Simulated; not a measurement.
**Geometry relaxation, with input and output: C4H6N**

The run: geometry relaxation of C4H6N, multiplicity 2. Method and program: UKS PBE-D4/6-31G*.

The input holds or restrains some coordinates. It belongs to a series of runs on one base structure; here: pulled along the bonds that form and break, towards end B. Figures and captions count atoms from 1; the log counts them from 0 in places.

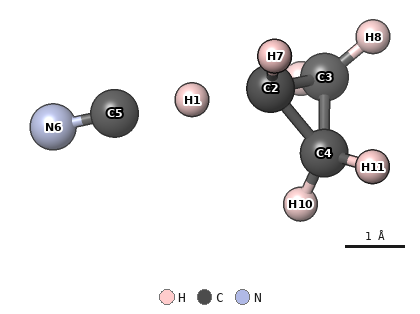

**Figure 1.** The structure as given in the input (ball-and-stick view, seen at a tilt; atoms are numbered from 1 in the order of the input). Bond lengths as drawn: C–C 1.48 to 1.51 Å, C–H 1.08 Å and C–N 1.14 Å.

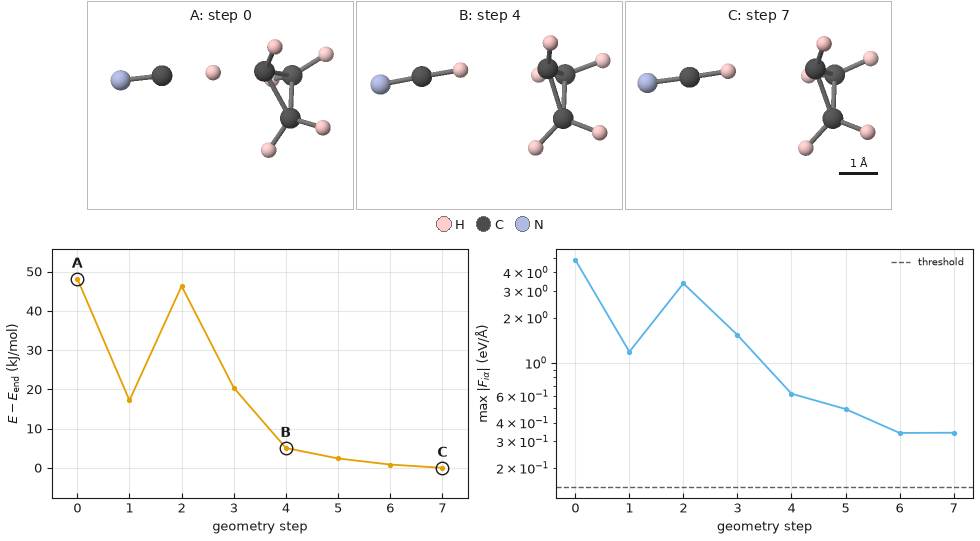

**Figure 2.** Frames of the restrained relaxation (ball-and-stick view, seen at a tilt) above the curves, on which the letters mark them (the first geometry is step 0 here and step 1 in the log).

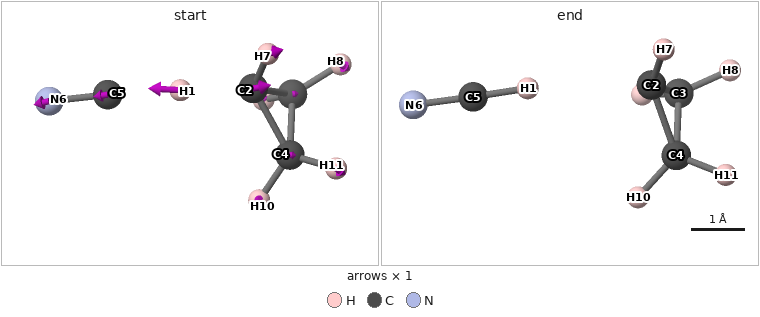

**Figure 3.** Before (left) and after (right) the restrained relaxation, at one scale (ball-and-stick view, seen at a tilt). The pink arrows give the displacements, at true length. The largest move after the best rigid fit is that of H1, 0.62 Å. By element the largest moves are H 0.62 Å, C 0.37 Å, N 0.32 Å. Distances before and after: H1–C5 1.393 → 1.079 Å, C5–N6 1.140 → 1.170 Å, C3–C4 1.510 → 1.539 Å, C3–H8 1.082 → 1.098 Å. New bonds form: H1–C5 (1.39 → 1.08 Å). Among the angles that change: C3–C2–H7 123.7° → 133.8°. Over 7 geometry steps the energy falls by 48.2 kJ/mol. The largest force component goes from 4.8 to 0.34 eV/Å. (Atoms are counted from 1 in the order of the input.)

The input and output of the run follow.

Input file
```yaml
crystal:
  periodic: [false, false, false]
  atoms:
    - { symbol: H, position_ang: [-0.8063, 0.6227, -0.744] }
    - { symbol: C, position_ang: [0.0294, 0.5868, 0.3692] }
    - { symbol: C, position_ang: [1.2567, -0.227, 0.2314] }
    - { symbol: C, position_ang: [0.1029, -0.7095, 1.0771] }
    - { symbol: C, position_ang: [-1.6302, 0.5891, -1.8673] }
    - { symbol: "N", position_ang: [-2.2719, 0.4748, -2.8028] }
    - { symbol: H, position_ang: [-0.0023, 1.5394, 0.8694] }
    - { symbol: H, position_ang: [2.1629, 0.1218, 0.7098] }
    - { symbol: H, position_ang: [1.4389, -0.7476, -0.6983] }
    - { symbol: H, position_ang: [-0.4708, -1.5441, 0.6992] }
    - { symbol: H, position_ang: [0.1907, -0.7064, 2.1563] }
magnetization:
  spin_polarized: true
  initial_magnetization: 1
basis:
  gaussian: { orbitals: "6-31G*" }
hamiltonian:
  xc: pbe
  dispersion: d4
relax:
  f_tol: 0.15
  max_steps: 25
  restrain:
    - { distance: [0, 4], at: 1.07, k: 30.0 }
    - { distance: [1, 0], at: 2.37, k: 30.0 }
```

Command:
```bash
dft run input.yaml --threads 2 --pin off --max-ram 3072MiB --backend cpu --events-out ev --progress --plain --runs-dir out
```

The program's output
```
The last accepted step is kept in [file] (removed where the run ends without a failure and the disk answers)
Engine: dft, aarch64-unknown-linux-gnu
Functional definition: PBE
  parameter kappa = 0.804
  parameter beta = 0.06672455060314922
  exchange = pbe_x(kappa = kappa, mu = beta*pi^2/3)
  correlation = pbe_c(beta = beta)
1100 factors; their error is unknown
mean field evaluation 1: about -5713.8545 eV, gradient 4.6e1 eV
mean field evaluation 2: about -5674.1781 eV, gradient 9.4e1 eV
mean field evaluation 4: about -5723.3630 eV, gradient 8.6e0 eV
mean field evaluation 8: about -5723.7454 eV, gradient 3.5e-1 eV
mean field evaluation 16: about -5723.6610 eV, gradient 4.0e-3 eV
mean field -5723.66099903 eV, -210.3406620776 hartree, gradient 8.7e-6 eV, S^2 0.753896; 0 other end points of the search recorded, 0 dependent functions left out
the calculation of the forces begins
reference -5723.66102133 eV, -210.3406628973 hartree; 19, 18 occupied and 68, 69 virtual orbitals, 1100 factors
relax step   1: F+E_penalty+E_count = -5723.82332752 eV  Δ(F+E_penalty+E_count) = +0.000e0 eV  max|allowed force component| = 4.845e0 eV/Å  E_restraint = 15.90370335 eV  max|allowed force component, restraints' pulls added| = 3.187e1 eV/Å  Δτ_max = 0.0000 Å  (35 SCF iters, accepted)
  distance H 0 - C 4 = 1.3935 Å
  distance C 1 - H 0 = 1.3924 Å
these checks for a lower state are left out or cut short: starts, cluster_reference, orbital_swaps, neighbouring_geometries, increment
1100 factors; their error is unknown
mean field -5723.98149892 eV, -210.3524402311 hartree, gradient 2.7e-5 eV, S^2 0.752677; 0 other end points of the search recorded, 0 dependent functions left out
the calculation of the forces begins
reference -5723.98152137 eV, -210.3524410563 hartree; 19, 18 occupied and 68, 69 virtual orbitals, 1100 factors
relax step   2: F+E_penalty+E_count = -5724.14446290 eV  Δ(F+E_penalty+E_count) = -3.211e-1 eV  max|allowed force component| = 1.185e0 eV/Å  E_restraint = 6.67376532 eV  max|allowed force component, restraints' pulls added| = 1.934e1 eV/Å  Δτ_max = 0.1948 Å  (41 SCF iters, accepted)
  distance H 0 - C 4 = 1.1764 Å
  distance C 1 - H 0 = 1.7115 Å
these checks for a lower state are left out or cut short: starts, cluster_reference, orbital_swaps, neighbouring_geometries, increment
1100 factors; their error is unknown
mean field evaluation 32: about -5723.7614 eV, gradient 3.6e-1 eV
mean field -5723.68290400 eV, -210.3414670704 hartree, gradient 1.5e-5 eV, S^2 0.752876; 0 other end points of the search recorded, 0 dependent functions left out
the calculation of the forces begins
reference -5723.68292656 eV, -210.3414678995 hartree; 19, 18 occupied and 68, 69 virtual orbitals, 1100 factors
relax step   3: F+E_penalty+E_count = -5723.84265134 eV  Δ(F+E_penalty+E_count) = +3.018e-1 eV  max|allowed force component| = 3.377e0 eV/Å  E_restraint = 1.55560416 eV  max|allowed force component, restraints' pulls added| = 5.703e0 eV/Å  Δτ_max = 0.1948 Å  (40 SCF iters, accepted)
  distance H 0 - C 4 = 1.0015 Å
  distance C 1 - H 0 = 2.0553 Å
these checks for a lower state are left out or cut short: starts, cluster_reference, orbital_swaps, neighbouring_geometries, increment
1100 factors; their error is unknown
mean field -5723.95990775 eV, -210.3516467706 hartree, gradient 2.6e-5 eV, S^2 0.753235; 0 other end points of the search recorded, 0 dependent functions left out
the calculation of the forces begins
reference -5723.95993084 eV, -210.3516476190 hartree; 19, 18 occupied and 68, 69 virtual orbitals, 1100 factors
relax step   4: F+E_penalty+E_count = -5724.11097544 eV  Δ(F+E_penalty+E_count) = -2.683e-1 eV  max|allowed force component| = 1.533e0 eV/Å  E_restraint = 0.06866918 eV  max|allowed force component, restraints' pulls added| = 1.255e0 eV/Å  Δτ_max = 0.1949 Å  (35 SCF iters, accepted)
  distance H 0 - C 4 = 1.0754 Å
  distance C 1 - H 0 = 2.3026 Å
these checks for a lower state are left out or cut short: starts, cluster_reference, orbital_swaps, neighbouring_geometries, increment
1100 factors; their error is unknown
mean field -5724.12091748 eV, -210.3575637689 hartree, gradient 1.5e-5 eV, S^2 0.753166; 0 other end points of the search recorded, 0 dependent functions left out
the calculation of the forces begins
reference -5724.12094071 eV, -210.3575646224 hartree; 19, 18 occupied and 68, 69 virtual orbitals, 1100 factors
relax step   5: F+E_penalty+E_count = -5724.27010135 eV  Δ(F+E_penalty+E_count) = -1.591e-1 eV  max|allowed force component| = 6.238e-1 eV/Å  E_restraint = 0.00625526 eV  max|allowed force component, restraints' pulls added| = 6.238e-1 eV/Å  Δτ_max = 0.1856 Å  (39 SCF iters, accepted)
  distance H 0 - C 4 = 1.0897 Å
  distance C 1 - H 0 = 2.3646 Å
these checks for a lower state are left out or cut short: starts, cluster_reference, orbital_swaps, neighbouring_geometries, increment
1100 factors; their error is unknown
mean field -5724.14835902 eV, -210.3585722267 hartree, gradient 2.1e-5 eV, S^2 0.753057; 0 other end points of the search recorded, 0 dependent functions left out
the calculation of the forces begins
reference -5724.14838213 eV, -210.3585730763 hartree; 19, 18 occupied and 68, 69 virtual orbitals, 1100 factors
relax step   6: F+E_penalty+E_count = -5724.29778265 eV  Δ(F+E_penalty+E_count) = -2.768e-2 eV  max|allowed force component| = 4.931e-1 eV/Å  E_restraint = 0.00385101 eV  max|allowed force component, restraints' pulls added| = 3.708e-1 eV/Å  Δτ_max = 0.1073 Å  (34 SCF iters, accepted)
  distance H 0 - C 4 = 1.0845 Å
  distance C 1 - H 0 = 2.3632 Å
these checks for a lower state are left out or cut short: starts, cluster_reference, orbital_swaps, neighbouring_geometries, increment
1100 factors; their error is unknown
mean field evaluation 64: about -5724.1642 eV, gradient 5.2e-4 eV
mean field -5724.16422010 eV, -210.3591551106 hartree, gradient 1.0e-5 eV, S^2 0.752866; 0 other end points of the search recorded, 0 dependent functions left out
the calculation of the forces begins
reference -5724.16424317 eV, -210.3591559585 hartree; 19, 18 occupied and 68, 69 virtual orbitals, 1100 factors
relax step   7: F+E_penalty+E_count = -5724.31383271 eV  Δ(F+E_penalty+E_count) = -1.605e-2 eV  max|allowed force component| = 3.420e-1 eV/Å  E_restraint = 0.00140559 eV  max|allowed force component, restraints' pulls added| = 2.448e-1 eV/Å  Δτ_max = 0.0927 Å  (36 SCF iters, accepted)
  distance H 0 - C 4 = 1.0794 Å
  distance C 1 - H 0 = 2.3679 Å
these checks for a lower state are left out or cut short: starts, cluster_reference, orbital_swaps, neighbouring_geometries, increment
1100 factors; their error is unknown
mean field -5724.17425883 eV, -210.3595240273 hartree, gradient 1.4e-5 eV, S^2 0.752748; 0 other end points of the search recorded, 0 dependent functions left out
the calculation of the forces begins
reference -5724.17428203 eV, -210.3595248800 hartree; 19, 18 occupied and 68, 69 virtual orbitals, 1100 factors
relax step   8: F+E_penalty+E_count = -5724.32248132 eV  Δ(F+E_penalty+E_count) = -8.649e-3 eV  max|allowed force component| = 3.430e-1 eV/Å  E_restraint = 0.00159578 eV  max|allowed force component, restraints' pulls added| = 1.144e-1 eV/Å  Δτ_max = 0.0701 Å  (34 SCF iters, accepted)
  distance H 0 - C 4 = 1.0790 Å
  distance C 1 - H 0 = 2.3649 Å
1100 factors; their error is unknown
mean field evaluation 96: about -5724.1743 eV, gradient 2.1e-5 eV
mean field -5724.17425883 eV, -210.3595240272 hartree, gradient 4.5e-5 eV, S^2 0.752748; 1 other end points of the search recorded, 0 dependent functions left out
the calculation of the forces begins
reference -5724.17428203 eV, -210.3595248800 hartree; 19, 18 occupied and 68, 69 virtual orbitals, 1100 factors
Total energy: -5724.32250452 eV, -210.3649719560 hartree
Atom 0 at    -1.191965     0.708835    -1.224910 Å, force     0.263332    -0.009253     0.343023 eV/Å
Atom 1 at     0.218196     0.665067     0.673095 Å, force    -0.086081    -0.048332    -0.142018 eV/Å
Atom 2 at     1.339206    -0.222276     0.321413 Å, force     0.008367     0.016700    -0.055247 eV/Å
Atom 3 at     0.164691    -0.714310     1.185333 Å, force    -0.057921    -0.009941    -0.010101 eV/Å
Atom 4 at    -1.780727     0.535888    -2.112407 Å, force    -0.261425     0.060524    -0.301768 eV/Å
Atom 5 at    -2.436532     0.386955    -3.069444 Å, force     0.047383    -0.054830     0.024791 eV/Å
Atom 6 at     0.151868     1.647404     1.142128 Å, force     0.036395    -0.000579     0.050349 eV/Å
Atom 7 at     2.314102    -0.059897     0.799609 Å, force     0.039639     0.012359    -0.024705 eV/Å
Atom 8 at     1.417880    -0.620687    -0.702069 Å, force    -0.023397     0.005253     0.077794 eV/Å
Atom 9 at    -0.530520    -1.437423     0.731326 Å, force     0.064995     0.044769     0.009145 eV/Å
Atom 10 at     0.333800    -0.889556     2.255925 Å, force    -0.031287    -0.016670     0.028736 eV/Å
Dipole moment:     0.502772     0.007415     0.679812 e Å
```

Trajectory as extended XYZ (Å, eV, eV/Å), 8 frames, from step=1 to step=8
```
11
Properties=species:S:1:pos:R:3:forces:R:3 step=1 energy=-5723.82333
H    -0.8063    0.6227   -0.7440   -0.4533  -0.0324  -0.6066
C     0.0294    0.5868    0.3692   -0.1782  -0.2058  -0.3600
C     1.2567   -0.2270    0.2314    0.1391   0.1231  -0.2666
C     0.1029   -0.7095    1.0771   -0.3080  -0.0694   0.0822
C    -1.6302    0.5891   -1.8673    3.4186   0.4259   4.8453
N    -2.2719    0.4748   -2.8028   -2.6667  -0.4309  -3.8535
H    -0.0023    1.5394    0.8694   -0.1362   0.6534   0.1854
H     2.1629    0.1218    0.7098    0.3913   0.2381   0.1858
H     1.4389   -0.7476   -0.6983    0.0415  -0.3281  -0.4422
H    -0.4708   -1.5441    0.6992   -0.2221  -0.4442  -0.2483
H     0.1907   -0.7064    2.1563   -0.0261   0.0704   0.4786
11
Properties=species:S:1:pos:R:3:forces:R:3 step=2 energy=-5724.14446
H    -0.9233    0.6274   -0.8997   -0.7515   0.0572  -0.9523
C     0.1023    0.5901    0.4700   -0.6425  -0.2941  -1.0377
C     1.2724   -0.2339    0.2389    0.4200  -0.0043  -0.0610
C     0.1101   -0.7199    1.0909   -0.1204  -0.2315   0.3402
C    -1.6169    0.5902   -1.8491    0.5876  -0.1307   0.6784
N    -2.2778    0.4739   -2.8112    0.0181   0.0751   0.0810
H     0.0057    1.5558    0.8896   -0.0868   1.1850   0.5542
H     2.1732    0.1221    0.7115    0.7441  -0.0075   0.2631
H     1.4375   -0.7490   -0.7026   -0.0099  -0.1364  -0.3878
H    -0.4735   -1.5461    0.6959   -0.2594  -0.2447  -0.2022
H     0.1902   -0.7105    2.1658    0.1007  -0.2680   0.7241
11
Properties=species:S:1:pos:R:3:forces:R:3 step=3 energy=-5723.84265
H    -1.0403    0.6316   -1.0554    2.3838   0.2939   3.3768
C     0.1905    0.5912    0.5902   -1.7413   0.8675  -1.8545
C     1.2917   -0.2398    0.2467    0.9246  -0.2505   0.2064
C     0.1164   -0.7311    1.1081    0.1446  -0.5691   0.7764
C    -1.6277    0.5883   -1.8654   -2.0787  -0.3037  -2.9836
N    -2.2837    0.4744   -2.8186   -0.4426   0.0043  -0.5804
H     0.0089    1.5863    0.9112   -0.0184   0.9185   0.4934
H     2.1946    0.1162    0.7170    0.9794  -0.3676   0.2412
H     1.4351   -0.7474   -0.7095   -0.0760   0.0878  -0.3132
H    -0.4796   -1.5461    0.6918   -0.2935  -0.0059  -0.1505
H     0.1941   -0.7235    2.1839    0.2179  -0.6753   0.7878
11
Properties=species:S:1:pos:R:3:forces:R:3 step=4 energy=-5724.11097
H    -1.1200    0.6596   -1.1489    0.3066   0.1221   0.4983
C     0.2562    0.6214    0.6967   -1.4084   0.6487  -1.5325
C     1.3379   -0.2415    0.2899    0.6101  -0.0436   0.3604
C     0.1466   -0.7393    1.1629    0.2268  -0.2024   0.6302
C    -1.7431    0.5872   -2.0224    0.4505  -0.0458   0.5556
N    -2.3918    0.4559   -2.9740   -0.7200  -0.0778  -1.0030
H     0.0436    1.6448    0.9914    0.1523   0.0110   0.2088
H     2.2893    0.0504    0.7563    0.2843  -0.5449  -0.0560
H     1.4326   -0.7137   -0.7092   -0.0947   0.3351   0.1963
H    -0.4949   -1.5179    0.7018    0.0233   0.3819   0.1123
H     0.2435   -0.8070    2.2554    0.1691  -0.5845   0.0298
11
Properties=species:S:1:pos:R:3:forces:R:3 step=5 energy=-5724.27010
H    -1.1848    0.7599   -1.1781    0.0112   0.0189   0.0402
C     0.2422    0.6699    0.7052   -0.3397   0.0378  -0.4387
C     1.3349   -0.2177    0.3057    0.4841  -0.1191   0.4521
C     0.1493   -0.7130    1.1748    0.3567  -0.1703   0.5238
C    -1.7737    0.5687   -2.0748   -0.3297  -0.2253  -0.5982
N    -2.3883    0.3212   -3.0464    0.3726   0.1920   0.6238
H     0.0719    1.6874    1.0535    0.1220  -0.0144   0.1553
H     2.3221   -0.1191    0.8243   -0.4585  -0.0244  -0.4199
H     1.4060   -0.6029   -0.7257    0.0106   0.1205   0.1142
H    -0.5580   -1.4228    0.7133    0.0360   0.1297   0.0950
H     0.3783   -0.9315    2.2482   -0.2653   0.0547  -0.5477
11
Properties=species:S:1:pos:R:3:forces:R:3 step=6 energy=-5724.29778
H    -1.1573    0.6569   -1.1905    0.0993   0.0910   0.1945
C     0.2441    0.6795    0.7122   -0.2828   0.1073  -0.3226
C     1.3329   -0.2137    0.3083    0.2226  -0.0427   0.2270
C     0.1499   -0.7073    1.1750    0.1751  -0.0629   0.2523
C    -1.7645    0.5341   -2.0807   -0.2731  -0.1827  -0.4931
N    -2.4042    0.3634   -3.0492    0.2225   0.1037   0.3708
H     0.1075    1.6885    1.1007    0.1070  -0.0401   0.1215
H     2.3208   -0.1114    0.7984   -0.1970  -0.0142  -0.1623
H     1.3997   -0.5653   -0.7325   -0.0231  -0.0072   0.0458
H    -0.5814   -1.3915    0.7183    0.0471   0.0205  -0.0044
H     0.3525   -0.9332    2.2400   -0.0977   0.0273  -0.2295
11
Properties=species:S:1:pos:R:3:forces:R:3 step=7 energy=-5724.31383
H    -1.1649    0.6485   -1.2017    0.2511  -0.0025   0.3227
C     0.2334    0.6980    0.7087   -0.1141  -0.2461  -0.2938
C     1.3236   -0.2092    0.3104    0.1181   0.0752  -0.0835
C     0.1514   -0.6987    1.1703   -0.1297  -0.0279   0.0945
C    -1.7514    0.4904   -2.0940   -0.3054   0.0777  -0.3420
N    -2.4114    0.3727   -3.0534    0.1025  -0.0611   0.0907
H     0.1647    1.6787    1.1730    0.0641   0.0581   0.1211
H     2.3096   -0.0948    0.7848   -0.0074   0.0041  -0.0746
H     1.3767   -0.5775   -0.7283    0.0028   0.0548   0.1291
H    -0.5673   -1.3897    0.6978    0.0801   0.0877   0.0701
H     0.3357   -0.9186    2.2324   -0.0621  -0.0198  -0.0343
11
Properties=species:S:1:pos:R:3:forces:R:3 step=8 energy=-5724.32248
H    -1.1920    0.7088   -1.2249    0.2633  -0.0093   0.3430
C     0.2182    0.6651    0.6731   -0.0861  -0.0483  -0.1420
C     1.3392   -0.2223    0.3214    0.0084   0.0167  -0.0552
C     0.1647   -0.7143    1.1853   -0.0579  -0.0099  -0.0101
C    -1.7807    0.5359   -2.1124   -0.2614   0.0605  -0.3018
N    -2.4365    0.3870   -3.0694    0.0474  -0.0548   0.0248
H     0.1519    1.6474    1.1421    0.0364  -0.0006   0.0503
H     2.3141   -0.0599    0.7996    0.0396   0.0124  -0.0247
H     1.4179   -0.6207   -0.7021   -0.0234   0.0053   0.0778
H    -0.5305   -1.4374    0.7313    0.0650   0.0448   0.0091
H     0.3338   -0.8896    2.2559   -0.0313  -0.0167   0.0287
```

Key numbers

| quantity | value |
| --- | --- |
| outcome | converged under the restraints of the input |
| total energy | −5724.3225 eV |
| mean-field energy | −5724.1743 eV |
| ⟨S²⟩ | 0.753 |
| largest force (length of the vector) at the end, held atoms and coordinates included | 0.433 eV/Å |
| hardware | 2 threads of Arm Neoverse V1, 24 GiB of memory available, shared host |
| wall time | 20 s (CPU time 39 s) |
| peak memory | 0.15 GiB |
